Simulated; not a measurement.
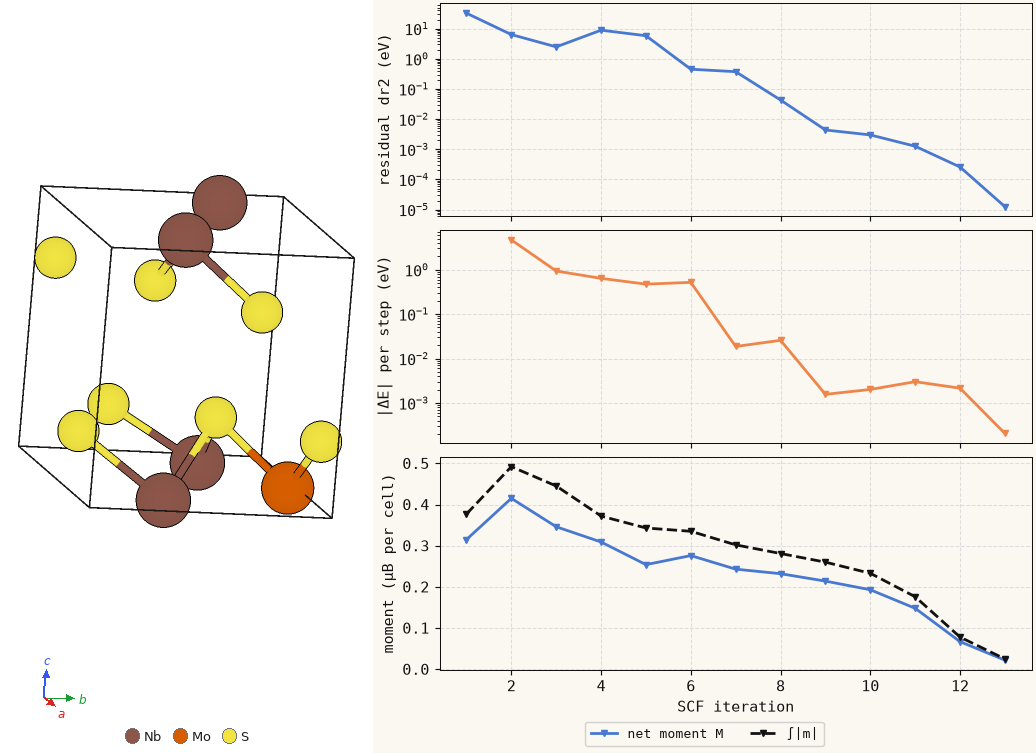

Beside the plot: the structure.

The plot shows the SCF iterations of a calculation: density residual dr2, step-to-step change of the Harris–Foulkes energy, magnetic moments. dr2 is the charge part; the magnetisation has a residual of its own.

Program: an electronic-structure code.

```
crystal:
  lattice:
    - [5.8132884621, 0.0, 0.0]
    - [2.8756130334, 5.0525796926, 0.0]
    - [1.8333888413, 0.1237831578, 6.7466351964]
  atoms:
    - { symbol: Nb, position: [0.805176663, 0.361898553, 0.9971870018] }
    - { symbol: Nb, position: [0.1386952882, 0.6964674785, 0.997089271] }
    - { symbol: Mo, position: [0.5496085232, 0.9478508668, 0.0079268658], spin: 1.0 }
    - { symbol: S, position: [0.4177589223, 0.6689898902, 0.2362070775] }
    - { symbol: S, position: [0.7531134542, 0.0050298286, 0.2364327752] }
    - { symbol: S, position: [0.1161127678, 0.3175223981, 0.2023931434] }
    - { symbol: S, position: [0.9117994231, 0.6678086564, 0.7570468467] }
    - { symbol: S, position: [0.2448284918, 0.0079429791, 0.7825818444] }
    - { symbol: S, position: [0.5629064664, 0.3264893495, 0.7831351741] }
basis:
  ecutwfc: 420
kpoints:
  mp_grid: { grid: [4, 4, 4] }
hamiltonian:
  xc: pbe
scf:
  occupations: { method: gaussian, width: 0.1 }
  lower_state_search: "off"
output:
  forces: true
  stress: true
  eigenvalues: true
  populations: true
magnetization:
  spin_polarized: true
```

Launched with:
```bash
dft run input.yaml --threads 4 --pin off --max-ram 8192MiB --backend cpu --events-out ev --progress --plain --runs-dir out
```

Question: Did the calculation converge?

Answer: It was still iterating, at step 13, when the time limit ended it. The residual is still falling at the last step (down to 1.2 × 10⁻⁵). The program keeps the magnetisation out of the quasi-Newton mixer until iteration 8 and then restarts the mixer with it.

Question: What happens to the magnetisation?

Answer: The net moment goes from 0.32 to 0.02 μB per cell, though in an unconverged run this needn't be final.

The PBE single point behind this (9 atoms in its input) was stopped at its time limit after 50 s of wall time on 4 threads of AMD EPYC (Zen 3), with a peak memory of 0.8 GiB. The host was shared with other jobs. The program was a development build.
